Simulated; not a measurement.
## Transmission past a defect: (2,2) C nanotube, B in place of one C

Aim: how much does this defect scatter, and at which energies?

Main program and level: unnamed code; DFT PBE, plane waves, PAW; relaxation of a wire's period, in the first sound run; inputs show where later runs differ.

## 1. Set-up

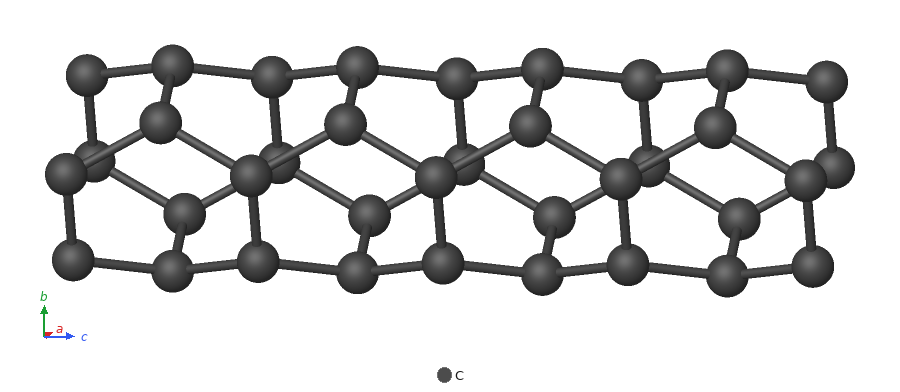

Start, viewed from the side, with the c axis across the page; carbon dark grey. 1×1×4 cells are drawn. Some periodic images of atoms are drawn too.

The cell holds 8 atoms: 8 C. Cell: a = 9.512 Å, b = 9.512 Å, c = 2.460 Å, α = 90.0°, β = 90.0°, γ = 90.0°. Vacuum lies along a and b. The structure's axis is c.

## 2. Relaxing the period

Band widths follow the bond lengths, so the wire is relaxed first. The atoms and the third cell vector are free; the box across stays fixed as vacuum. A Fermi-Dirac smearing is set since the result may be a metal. The pressure printed is a third of the stress's trace over the whole box, vacuum included; only the stress along the axis is relaxed.

input.yaml reads:

```yaml
crystal:
  lattice:
    - [9.512, 0.0, 0.0]
    - [0.0, 9.512, 0.0]
    - [0.0, 0.0, 2.4595121467]
  atoms:
    - { symbol: C, position: [0.571278403, 0.623457807, 0.0] }
    - { symbol: C, position: [0.642556795, 0.500000012, 0.0] }
    - { symbol: C, position: [0.376542217, 0.571278403, 0.5] }
    - { symbol: C, position: [0.500000012, 0.642556795, 0.5] }
    - { symbol: C, position: [0.500000012, 0.35744323, 0.5] }
    - { symbol: C, position: [0.623457807, 0.428721621, 0.5] }
    - { symbol: C, position: [0.35744323, 0.500000012, 0.0] }
    - { symbol: C, position: [0.428721621, 0.376542217, 0.0] }
kpoints:
  mp_grid: { grid: [1, 1, 33] }
scf:
  occupations: { method: fermi_dirac, width: 0.05 }
hamiltonian:
  xc: pbe
relax:
  cell: { fix: [a, b, alpha, beta, gamma] }
  max_steps: 60
```

Run with:

```
> dft run input.yaml --threads 4 --pin off --max-ram 16384MiB --backend cpu --events-out ev --progress --plain --runs-dir out
```

Numbers of over 12 decimals in the logs are rounded to 6 here.

Output:

```text
Engine: dft, aarch64-unknown-linux-gnu
Pseudopotentials: kind: paw
Pseudopotential: C, paw, valence charge 4, recommended cutoff 420 eV (normal), C.paw
Functional definition: PBE
  parameter kappa = 0.804
  parameter beta = 0.066725
  exchange = pbe_x(kappa = kappa, mu = beta*pi^2/3)
  correlation = pbe_c(beta = beta)
Crystal: 8 atoms, lattice volume = 222.532 Å³
Basis set: ecut = 420 eV, 4313 PW (Γ), exchange–correlation on 128×128×36 points (8 copies of the dense FFT grid, shifted against one another)
Bands: 24, of which v1, the nominal top of the filled ones, is band 16 counted from 1 (15 counted from 0)
Symmetry: 8 space group operations
Space group: P42/m (ITA 84), of the structure as read, at distance tolerance 6.1e-5 Å
k-points: 17 of 33
Non-local potential: C, projectors of the file, l = 0: 2, l = 1: 2, l = 2: 1
PAW form: soft (Blöchl's): semilocal exchange-correlation on the pseudo side does not see the compensation charge
PAW one-centre angular grid: C, 110 points (default); XC on 64 Gauss nodes
Initial density: superposition of atomic densities (neutral atoms: chi_scale 0, normalization atom), corrected by the library's trained network
Initial wavefunctions: pseudopotential atomic-orbital guess
Functional: x = pbe(κ = 0.804, μ = 0.219515), c = pbe(β = 0.066725)
SCF iter   1: F=—  HF=-1997.910842 eV  |F-HF|=—  |Δ(HF+E_count)|=         —  Δρ=7.48e-3  dr2=6.67e-2  ethr=1.77e-3  ⟨swp⟩=8.4  Hψ=2596  notcnv=0  defer=2
preconditioner: auto → LDOS  [metal: Δε(μ)=0.048 eV  Ē_g=13.894 eV  σ=0.050 eV  W_gap=0.23  n_scr=24 (ndim 8)  ℏωp=14.1 eV  f_vac=0.648  D(μ)=4.13/eV (n_scr^D=20)  β→1.0]
SCF iter   2: F=—  HF=-1997.931702 eV  |F-HF|=—  |Δ(HF+E_count)|=   2.09e-2  Δρ=1.84e-3  dr2=6.65e-3  ethr=2.08e-4  ⟨swp⟩=3.9  Hψ=984  notcnv=0  defer=43
SCF iter   3: F=—  HF=-1997.931914 eV  |F-HF|=—  |Δ(HF+E_count)|=   2.12e-4  Δρ=9.83e-4  dr2=4.31e-3  ethr=2.08e-5  ⟨swp⟩=2.3  Hψ=732  notcnv=0  defer=43
SCF iter   4: F=—  HF=-1997.931033 eV  |F-HF|=—  |Δ(HF+E_count)|=   8.81e-4  Δρ=3.49e-4  dr2=3.02e-4  ethr=1.35e-5  ⟨swp⟩=2.2  Hψ=597  notcnv=0  defer=43
SCF iter   5: F=—  HF=-1997.931028 eV  |F-HF|=—  |Δ(HF+E_count)|=   4.78e-6  Δρ=1.18e-4  dr2=5.83e-5  ethr=9.45e-7  ⟨swp⟩=2.5  Hψ=656  notcnv=0  defer=43
SCF iter   6: F=—  HF=-1997.931209 eV  |F-HF|=—  |Δ(HF+E_count)|=   1.81e-4  Δρ=2.31e-5  dr2=2.00e-6  ethr=1.82e-7  ⟨swp⟩=2.4  Hψ=643  notcnv=0  defer=43
SCF iter   7: F=-1997.931209 eV  HF=-1997.931209 eV  |F-HF|=3.84e-8  |Δ(HF+E_count)|=   1.44e-7  Δρ=3.46e-6  dr2=4.25e-8  ethr=3.13e-10  ⟨swp⟩=4.1  Hψ=1907  notcnv=0
SCF 1 converged in 7 iterations: F = -1997.931209 eV  dr2 = 4.25e-8
  greatest PAW one-centre occupation: 0.686 electrons in one spin orbital (limit 2), on the C atom at site 6 (counted from 0), in its partial waves of l = 0
relax step   1: F+E_penalty+E_count = -1997.93120887 eV  Δ(F+E_penalty+E_count) = +0.000e0 eV  max|allowed force component| = 2.184e0 eV/Å  Δτ_max = 0.0000 Å  P = +11.259 GPa  Ω = 222.532 Å³  fix = [a, b, alpha, beta, gamma]  reactions: a +8.410, b +8.410 GPa  (7 SCF iters, dr2 threshold 1.00e-7 eV, accepted)
Crystal: 8 atoms, lattice volume = 228.277 Å³
Basis set: ecut = 420 eV, 4441 PW (Γ), exchange–correlation on 128×128×36 points (8 copies of the dense FFT grid, shifted against one another)
Initial density: handed on by an earlier stage of this run
Initial wavefunctions: those handed on with the density
iter 1 solved again at ethr=1.44e-3 eV; its pass at ethr=3.10e-3 eV (dr2=4.61e-1 eV) is discarded
SCF iter   1: F=—  HF=-1998.874473 eV  |F-HF|=—  |Δ(HF+E_count)|=         —  Δρ=1.24e-2  dr2=4.40e-1  ethr=1.44e-3  ⟨swp⟩=1.2  Hψ=2217  notcnv=0
preconditioner: auto → LDOS  [metal: Δε(μ)=0.015 eV  Ē_g=13.067 eV  σ=0.050 eV  W_gap=0.07  n_scr=24 (ndim 8)  ℏωp=13.9 eV  f_vac=0.646  D(μ)=3.65/eV (n_scr^D=20)  β→1.0]
SCF iter   2: F=—  HF=-1998.802494 eV  |F-HF|=—  |Δ(HF+E_count)|=   7.20e-2  Δρ=8.65e-3  dr2=1.99e-1  ethr=1.38e-3  ⟨swp⟩=2.9  Hψ=801  notcnv=0
SCF iter   3: F=—  HF=-1998.761348 eV  |F-HF|=—  |Δ(HF+E_count)|=   4.11e-2  Δρ=1.80e-3  dr2=1.38e-2  ethr=6.22e-4  ⟨swp⟩=2.5  Hψ=791  notcnv=0  defer=24
SCF iter   4: F=—  HF=-1998.759848 eV  |F-HF|=—  |Δ(HF+E_count)|=   1.50e-3  Δρ=4.96e-4  dr2=1.28e-3  ethr=4.31e-5  ⟨swp⟩=2.1  Hψ=703  notcnv=0  defer=24
SCF iter   5: F=—  HF=-1998.759586 eV  |F-HF|=—  |Δ(HF+E_count)|=   2.62e-4  Δρ=1.01e-4  dr2=5.00e-5  ethr=4.00e-6  ⟨swp⟩=2.2  Hψ=739  notcnv=0  defer=24
SCF iter   6: F=—  HF=-1998.759751 eV  |F-HF|=—  |Δ(HF+E_count)|=   1.65e-4  Δρ=2.24e-5  dr2=1.73e-6  ethr=1.56e-7  ⟨swp⟩=2.1  Hψ=664  notcnv=0  defer=24
SCF iter   7: F=-1998.759752 eV  HF=-1998.759751 eV  |F-HF|=1.27e-7  |Δ(HF+E_count)|=   5.38e-7  Δρ=4.95e-6  dr2=2.54e-8  ethr=2.50e-9  ⟨swp⟩=5.0  Hψ=1521  notcnv=0
SCF 2 converged in 7 iterations: F = -1998.759752 eV  dr2 = 2.54e-8
  greatest PAW one-centre occupation: 0.670 electrons in one spin orbital (limit 2), on the C atom at site 7 (counted from 0), in its partial waves of l = 0
relax step   2: F+E_penalty+E_count = -1998.75975159 eV  Δ(F+E_penalty+E_count) = -8.285e-1 eV  max|allowed force component| = 8.440e-1 eV/Å  Δτ_max = 0.0356 Å  P = +4.146 GPa  Ω = 228.277 Å³  energy of the carried Pulay correction = -5.774e-3 eV  fix = [a, b, alpha, beta, gamma]  reactions: a +2.988, b +2.988 GPa  (7 SCF iters, dr2 threshold 8.00e-7 eV, accepted)
Crystal: 8 atoms, lattice volume = 231.638 Å³
Basis set: ecut = 420 eV, 4537 PW (Γ), exchange–correlation on 128×128×36 points (8 copies of the dense FFT grid, shifted against one another)
iter 1 solved again at ethr=3.68e-4 eV; its pass at ethr=3.10e-3 eV (dr2=1.18e-1 eV) is discarded
SCF iter   1: F=—  HF=-1998.949222 eV  |F-HF|=—  |Δ(HF+E_count)|=         —  Δρ=6.41e-3  dr2=1.14e-1  ethr=3.68e-4  ⟨swp⟩=1.8  Hψ=2060  notcnv=0
preconditioner: auto → LDOS  [metal: Δε(μ)=0.026 eV  Ē_g=12.954 eV  σ=0.050 eV  W_gap=0.13  n_scr=24 (ndim 8)  ℏωp=13.8 eV  f_vac=0.642  D(μ)=4.26/eV (n_scr^D=20)  β→1.0]
SCF iter   2: F=—  HF=-1998.931479 eV  |F-HF|=—  |Δ(HF+E_count)|=   1.77e-2  Δρ=4.67e-3  dr2=5.98e-2  ethr=3.55e-4  ⟨swp⟩=3.2  Hψ=839  notcnv=0
SCF iter   3: F=—  HF=-1998.919718 eV  |F-HF|=—  |Δ(HF+E_count)|=   1.18e-2  Δρ=9.62e-4  dr2=3.87e-3  ethr=1.87e-4  ⟨swp⟩=2.3  Hψ=740  notcnv=0
SCF iter   4: F=—  HF=-1998.919312 eV  |F-HF|=—  |Δ(HF+E_count)|=   4.06e-4  Δρ=2.79e-4  dr2=3.76e-4  ethr=1.21e-5  ⟨swp⟩=2.1  Hψ=757  notcnv=0
SCF iter   5: F=—  HF=-1998.919459 eV  |F-HF|=—  |Δ(HF+E_count)|=   1.47e-4  Δρ=5.98e-5  dr2=2.07e-5  ethr=1.17e-6  ⟨swp⟩=2.3  Hψ=824  notcnv=0  defer=1
[...]
relax step  22: F+E_penalty+E_count = -1998.93722874 eV  Δ(F+E_penalty+E_count) = -3.519e-4 eV  max|allowed force component| = 9.853e-3 eV/Å  Δτ_max = 0.0256 Å  P = -0.024 GPa  Ω = 233.337 Å³  energy of the carried Pulay correction = -1.074e-2 eV  fix = [a, b, alpha, beta, gamma]  reactions: a -0.048, b -0.048 GPa  (9 SCF iters, accepted)
relax step  23: F+E_penalty+E_count = -1998.93642936 eV  Δ(F+E_penalty+E_count) = +7.994e-4 eV  max|allowed force component| = 8.356e-2 eV/Å  Δτ_max = 0.0982 Å  P = -0.406 GPa  Ω = 233.370 Å³  energy of the carried Pulay correction = -1.077e-2 eV  fix = [a, b, alpha, beta, gamma]  (10 SCF iters, rejected (line search))
relax step  24: F+E_penalty+E_count = -1998.93747150 eV  Δ(F+E_penalty+E_count) = -2.428e-4 eV  max|allowed force component| = 7.424e-3 eV/Å  Δτ_max = 0.0222 Å  P = -0.031 GPa  Ω = 233.354 Å³  energy of the carried Pulay correction = -1.076e-2 eV  fix = [a, b, alpha, beta, gamma]  reactions: a -0.051, b -0.051 GPa  (9 SCF iters, accepted)
relax step  25: F+E_penalty+E_count = -1998.95515446 eV  Δ(F+E_penalty+E_count) = -1.768e-2 eV  max|allowed force component| = 5.077e-3 eV/Å  Δτ_max = 0.0000 Å  P = +0.091 GPa  Ω = 233.354 Å³  fix = [a, b, alpha, beta, gamma]  reactions: a +0.023, b +0.023 GPa  stress off target by 2.26e-1 GPa on what of the cell is left free  SCF on the basis re-selected at this cell (its energy is not comparable with the rows above)  (6 SCF iters)
relax step  26: F+E_penalty+E_count = -1998.95520840 eV  Δ(F+E_penalty+E_count) = -5.393e-5 eV  max|allowed force component| = 3.632e-2 eV/Å  Δτ_max = 0.0489 Å  P = -0.133 GPa  Ω = 233.712 Å³  energy of the carried Pulay correction = -3.986e-4 eV  fix = [a, b, alpha, beta, gamma]  reactions: a -0.123, b -0.123 GPa  (7 SCF iters, dr2 threshold 1.28e-7 eV, accepted)
relax step  27: F+E_penalty+E_count = -1998.95553940 eV  Δ(F+E_penalty+E_count) = -3.310e-4 eV  max|allowed force component| = 1.278e-2 eV/Å  Δτ_max = 0.0122 Å  P = -0.042 GPa  Ω = 233.665 Å³  energy of the carried Pulay correction = -3.461e-4 eV  fix = [a, b, alpha, beta, gamma]  reactions: a -0.039, b -0.039 GPa  (6 SCF iters, dr2 threshold 8.25e-8 eV, accepted)
relax step  28: F+E_penalty+E_count = -1998.95442861 eV  Δ(F+E_penalty+E_count) = +1.111e-3 eV  max|allowed force component| = 9.567e-2 eV/Å  Δτ_max = 0.0890 Å  P = -0.302 GPa  Ω = 233.385 Å³  energy of the carried Pulay correction = -3.394e-5 eV  fix = [a, b, alpha, beta, gamma]  (8 SCF iters, dr2 threshold 1.02e-8 eV, rejected (line search))
relax step  29: F+E_penalty+E_count = -1998.95565993 eV  Δ(F+E_penalty+E_count) = -1.205e-4 eV  max|allowed force component| = 1.685e-2 eV/Å  Δτ_max = 0.0261 Å  P = +0.020 GPa  Ω = 233.704 Å³  energy of the carried Pulay correction = -3.895e-4 eV  fix = [a, b, alpha, beta, gamma]  reactions: a +0.037, b +0.037 GPa  (9 SCF iters, accepted)
relax step  30: F+E_penalty+E_count = -1998.95596289 eV  Δ(F+E_penalty+E_count) = -3.030e-4 eV  max|allowed force component| = 2.849e-3 eV/Å  Δτ_max = 0.0345 Å  P = +0.009 GPa  Ω = 233.611 Å³  energy of the carried Pulay correction = -2.853e-4 eV  fix = [a, b, alpha, beta, gamma]  reactions: a +0.000, b +0.000 GPa  (7 SCF iters, dr2 threshold 1.77e-8 eV, accepted)
iter 1 solved again at ethr=1.56e-7 eV; its pass at ethr=3.10e-3 eV (dr2=5.01e-5 eV) is discarded
SCF iter   1: F=—  HF=-1998.956017 eV  |F-HF|=—  |Δ(HF+E_count)|=         —  Δρ=4.54e-6  dr2=1.21e-8  ethr=1.56e-7  ⟨swp⟩=3.7  Hψ=3730  notcnv=0
eigensolver tolerance schedule: the retry pair's looser diagonalisation over-reported the residual by 4133.79 of it (diagonalisation noise at 0.26 of the residual, at the tolerance the schedule requests for it); recorded, not acted on — ethr = c·dr2/N_el stays at c = 1.0e-1
preconditioner: auto → LDOS  [metal: Δε(μ)=0.025 eV  Ē_g=13.027 eV  σ=0.050 eV  W_gap=0.12  n_scr=24 (ndim 8)  ℏωp=13.7 eV  f_vac=0.641  D(μ)=3.49/eV (n_scr^D=20)  β→1.0]
SCF iter   2: F=—  HF=-1998.956133 eV  |F-HF|=—  |Δ(HF+E_count)|=   1.16e-4  Δρ=1.04e-6  dr2=7.00e-10  ethr=3.78e-11  ⟨swp⟩=3.5  Hψ=993  notcnv=0
SCF iter   3: F=—  HF=-1998.956133 eV  |F-HF|=—  |Δ(HF+E_count)|=   2.79e-9  Δρ=2.49e-7  dr2=1.24e-10  ethr=1.00e-12  ⟨swp⟩=5.8  Hψ=1625  notcnv=0
SCF iter   4: F=-1998.956133 eV  HF=-1998.956133 eV  |F-HF|=7.64e-11  |Δ(HF+E_count)|=  7.50e-12  Δρ=1.19e-7  dr2=3.60e-11  ethr=1.00e-12  ⟨swp⟩=5.0  Hψ=1488  notcnv=0
SCF 31 converged in 4 iterations: F = -1998.956133 eV  dr2 = 3.60e-11
relax step  31: F+E_penalty+E_count = -1998.95613286 eV  Δ(F+E_penalty+E_count) = -1.700e-4 eV  max|allowed force component| = 2.880e-3 eV/Å  Δτ_max = 0.0000 Å  P = +0.007 GPa  Ω = 233.611 Å³  fix = [a, b, alpha, beta, gamma]  reactions: a -0.003, b -0.003 GPa  stress off target by 2.74e-2 GPa on what of the cell is left free  SCF on the basis re-selected at this cell (its energy is not comparable with the rows above)  (4 SCF iters)
basis re-selected at this cell: Δ(F+E_penalty+E_count) = -1.700e-4 eV, ΔP = -0.002 GPa vs the last step (what re-selecting the basis moved, of the pressure what is left beyond the Pulay correction that the steps carried, after the strain that the cell walked since its last selection, with what the two solves' SCF thresholds leave and, on support functions, any second-order correction that the steps lacked; it is no m [...]
SCF converged after 4 iterations
Free energy (F): -1998.956133 eV
Harris-Foulkes:  -1998.956133 eV  (|F-HF|=7.64e-11)
Internal energy: -1998.929282 eV  (E = F + TS)
E sigma→0 (E₀):  -1998.942708 eV
Entropy (-TS):   -0.026850 eV (-3.356 meV/atom)
Fermi energy:    -0.936502 eV
--- Per-component energies (eV) ---
  E_band       = -319.326865
  E_kinetic    = 720.581523
  E_local      = -6283.848530  (includes V_loc(G=0)·N_el)
  E_nonlocal   = 216.844475
  E_hartree    = 2775.367244
  E_xc         = -380.337876
  E_vxc        = -470.721953  (∫ρ·V_xc dr)
  E_paw        = -793.541717  (= ΣΔE_a)
  E_vpaw       = -52.916806  (= ΣTr[D̂ρ^β])
  E_aug_tail   = 0.000062  (compensation charges beyond the density's cutoff)
  E_ewald      = 1746.005538
  E_smearing   = -0.026850  (= −TS)
  E_closure    = 0.000000  (closes the sum)
  Σ components = -1998.956133   (vs F -1998.956133, Δ=0.00e0)
--- Forces (eV/Å), atoms counted from 1 ---
  atom   1  C      0.00276907     0.00024306    -0.00000000
  atom   2  C     -0.00288012     0.00168852     0.00000000
  atom   3  C     -0.00024306     0.00276907     0.00000000
  atom   4  C     -0.00168852    -0.00288012     0.00000000
  atom   5  C      0.00168852     0.00288012    -0.00000000
  atom   6  C      0.00024306    -0.00276907    -0.00000000
  atom   7  C      0.00288012    -0.00168852    -0.00000000
  atom   8  C     -0.00276907    -0.00024306     0.00000000
  max |Σ_I F_I| component: 4.34e-19 eV/Å
--- Stress (GPa, compression-positive) ---
       -0.002817      -0.000000       0.000000
        0.000000      -0.002817      -0.000000
        0.000000      -0.000000       0.027391
  P = ⅓ Tr σ = 0.0073 GPa (0.073 kbar)
--- Relaxed structure (29 steps of the walk, 24 accepted, 2 SCFs on fresh bases) ---
  F+E_penalty+E_count = -1998.95613286 eV   max|allowed force component| = 2.880e-3 eV/Å   (the final SCF, on the basis selected at the relaxed cell)
  cell:  # Å, volume = 233.6109 Å³
    - [9.512, 0, 0.0]
    - [0, 9.512, 0.0]
    - [0.0, 0.0, 2.581959]
  atoms:
    - { symbol: C, position: [0.620405, 0.586106, 0.0] }
    - { symbol: C, position: [0.636093, 0.441334, 0.0] }
    - { symbol: C, position: [0.413894, 0.620405, 0.500000] }
    - { symbol: C, position: [0.558666, 0.636093, 0.500000] }
    - { symbol: C, position: [0.441334, 0.363907, 0.500000] }
    - { symbol: C, position: [0.586106, 0.379595, 0.500000] }
    - { symbol: C, position: [0.363907, 0.558666, 0.0] }
    - { symbol: C, position: [0.379595, 0.413894, 0.0] }
```

It took 34 s on 4 threads of Arm Neoverse V2, shared host; peak memory 0.53 GiB.

Step by step (22 of 31):

| step | energy less that of the first step (eV) | largest force component (eV/Å) | pressure (GPa) | volume (Å³) |
| --- | --- | --- | --- | --- |
| 1 | 0.0000 | 2.1842 | 11.26 | 222.53 |
| 2 | -0.8285 | 0.8440 | 4.15 | 228.28 |
| 4 | -0.9964 | 0.1179 | -0.14 | 232.73 |
| 5 | -0.9963 | 0.0971 | -0.10 | 234.06 |
| 7 | -0.9994 | 0.0230 | 0.01 | 233.32 |
| 8 | -1.0000 | 0.0106 | -0.03 | 233.34 |
| 10 | -1.0008 | 0.0348 | 0.09 | 233.18 |
| 11 | -1.0002 | 0.1171 | -0.47 | 233.32 |
| 12 | -1.0014 | 0.0141 | -0.03 | 233.43 |
| 14 | -1.0022 | 0.0796 | -0.32 | 233.44 |
| 15 | -1.0030 | 0.0351 | -0.14 | 233.33 |
| 17 | -1.0045 | 0.0470 | -0.18 | 233.32 |
| 18 | -1.0049 | 0.0615 | -0.19 | 233.36 |
| 20 | -1.0057 | 0.0036 | -0.04 | 233.37 |
| 21 | -1.0048 | 0.1030 | -0.41 | 233.34 |
| 22 | -1.0060 | 0.0099 | -0.02 | 233.34 |
| 24 | -1.0063 | 0.0074 | -0.03 | 233.35 |
| 25* | -1.0239 | 0.0051 | 0.09 | 233.35 |
| 27 | -1.0243 | 0.0128 | -0.04 | 233.67 |
| 28 | -1.0232 | 0.0957 | -0.30 | 233.38 |
| 30 | -1.0248 | 0.0028 | 0.01 | 233.61 |
| 31* | -1.0249 | 0.0029 | 0.01 | 233.61 |

Relaxation steps marked * repeat the geometry before them on a plane-wave basis chosen anew for their cell, so energy and pressure can jump there. Other such steps can lie between the rows shown. Relaxation steps 9, 11, 21, 23, 28 were tried and not accepted.

Forces are held to the 8 operations that the run works with; a distortion that breaks them can't arise in this run.

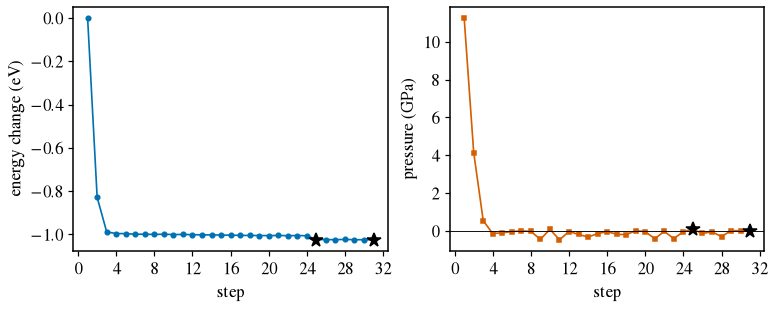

Energy and pressure along the relaxation. Stars mark steps on a basis chosen anew.

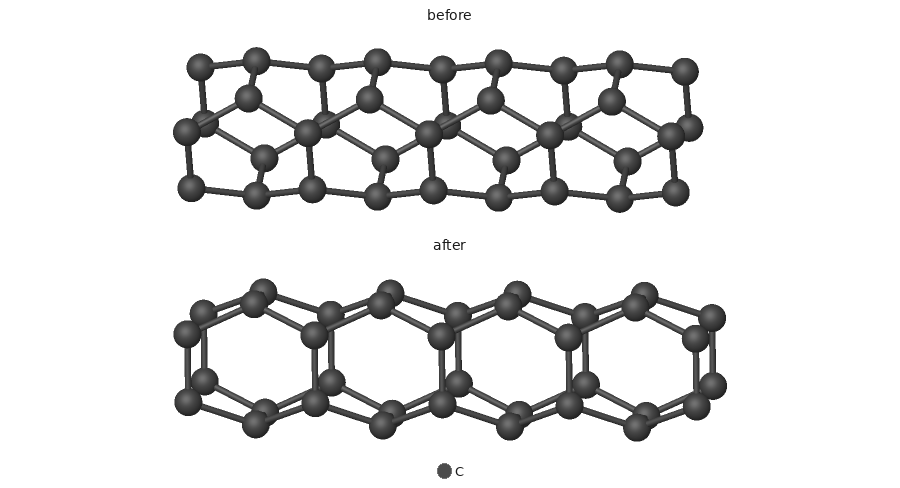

The structure before and after the relaxation, drawn at the same scale.

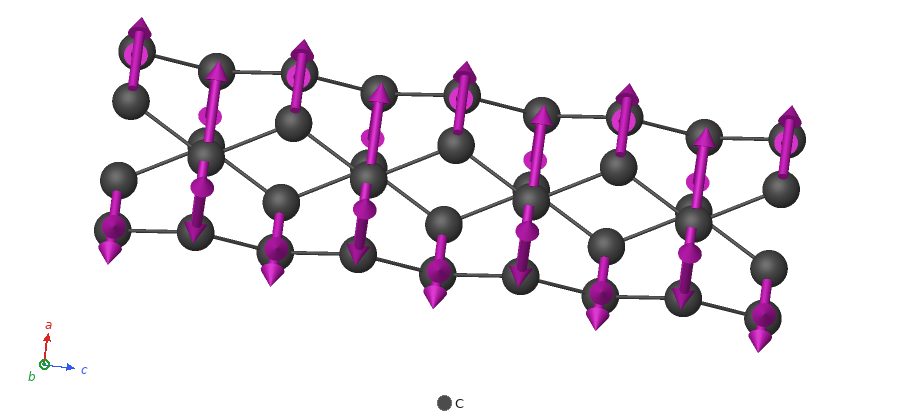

Displacements in the relaxation, exaggerated, measured against the changing cell; the longest in the cell stands for 0.59 Å. 1×1×4 cells are drawn. Some periodic images of atoms are drawn too.

| cell as run | before | after | change |
| --- | --- | --- | --- |
| c (Å) | 2.460 | 2.582 | +5.0 % |

The atoms that moved most (Å, along periodic axes as changes of fractional coordinates times the final cell, across vacuum about the mean position):

| atom | dx | dy | dz | length |
| --- | --- | --- | --- | --- |
| C3 | 0.355 | 0.467 | 0.000 | 0.587 |
| C1 | 0.467 | -0.355 | 0.000 | 0.587 |
| C8 | -0.467 | 0.355 | 0.000 | 0.587 |
| C6 | -0.355 | -0.467 | 0.000 | 0.587 |
| C4 | 0.558 | -0.061 | 0.000 | 0.561 |
| C7 | 0.061 | 0.558 | 0.000 | 0.561 |
| C2 | -0.061 | -0.558 | 0.000 | 0.561 |
| C5 | -0.558 | 0.061 | 0.000 | 0.561 |

This step gave:

- energy at zero smearing: -1998.9427 eV
- cell length along the wire: 2.582 Å

The cell's length comes to 2.582 Å with spin left out.

[end of part 1 of 4]

[Logs are printed without paths, hosts, clocks, repeated set-up lines and the standing remarks that a program may print on its own settings, such as how far it seeks lower states.]

[Hosts, paths, dates, database ids (printed as entryN), source tags and the programs' standing remarks are cut or masked in the printed files.]
